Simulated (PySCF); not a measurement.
## Electronic structure of C$_{2}$H$_{6}$CuS$_{2}$ (charge −1) in real space

The calculation's input:

```
{"job": {"kind": "uv", "xc": "CAM-B3LYP", "basis": "def2-SVPD", "ip": false, "nstates": 15}, "charge": -1, "multiplicity": 1}
Cu     0.975130     0.437351     0.045748
S      1.004269     0.175116     2.218943
C      0.398462    -1.538884     2.385354
H     -0.634048    -1.658504     2.015762
H      0.403076    -1.832280     3.450366
H      1.028537    -2.263416     1.842452
S      0.948561     0.696989    -2.127222
C     -0.729425     1.363723    -2.395316
H     -1.516818     0.684956    -2.026280
H     -0.901000     1.510061    -3.476615
H     -0.878674     2.339378    -1.902301
```

Command:

```sh
OMP_NUM_THREADS=1 python probes_run.py task.json out
```

Geometry: PBE0-D3(BJ)/def2-SVP.

Computed with CAM-B3LYP/def2-SVPD, SCF density, gas phase (PySCF 2.14.0).

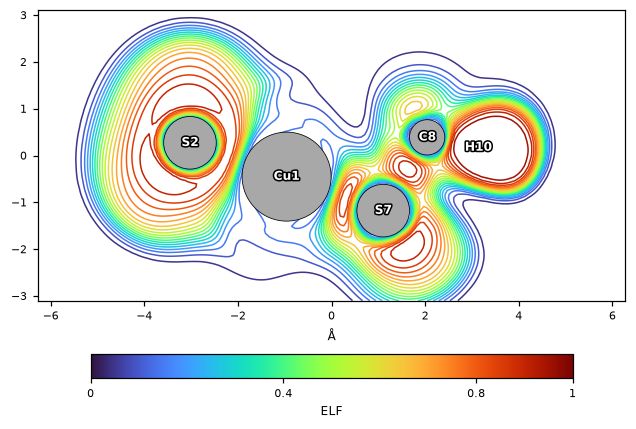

Figure 1. ELF on the plane of atoms S7, C8 and H10. Grey discs cover the atomic cores.

> What does the map show?

The section cuts through Cu, S, C and H sites.
C–S (1.83 Å): the ELF peaks at about 0.95 between the atoms: a covalent bond.
Cu–S (2.19 Å): the ELF peaks at about 0.90 in the valence shell of S, 0.8 Å from its nucleus, and is about 0.55 at the midpoint.
C–H (1.10 Å): the ELF climbs to about 1 towards the hydrogen, as it does in any bond to H; a covalent bond by its length.

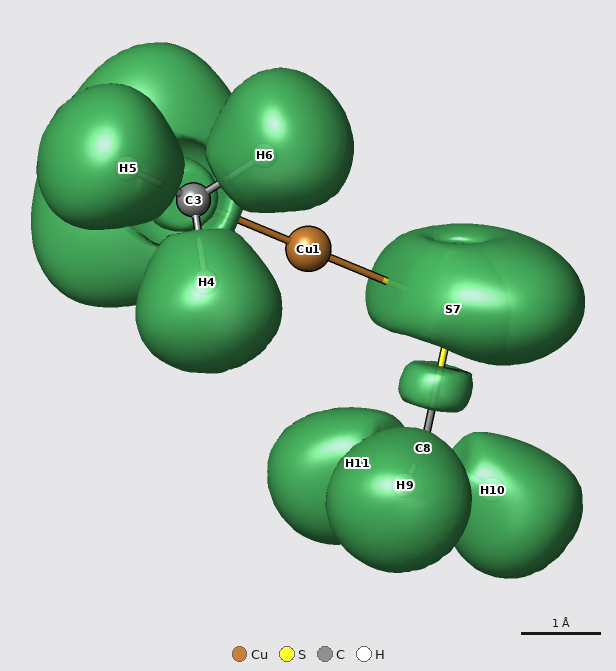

Figure 2. Isosurface of the ELF at 0.75 (green), seen at an oblique angle. Only the valence region is drawn (cores and ρ < 0.01 e/Å³ removed).

> Where are the electrons localised?

At this value the surface marks out two regions between bonded C–S atoms (shared pairs), six regions around hydrogen nuclei and two regions wrapped around S (the valence shell of each).

Timing: the TDDFT CAM-B3LYP/def2-SVPD run behind this (11 atoms in its input) took 83 s of wall time on one thread of Arm Neoverse N1, with a peak memory of 0.83 GiB. The host was shared with other jobs.
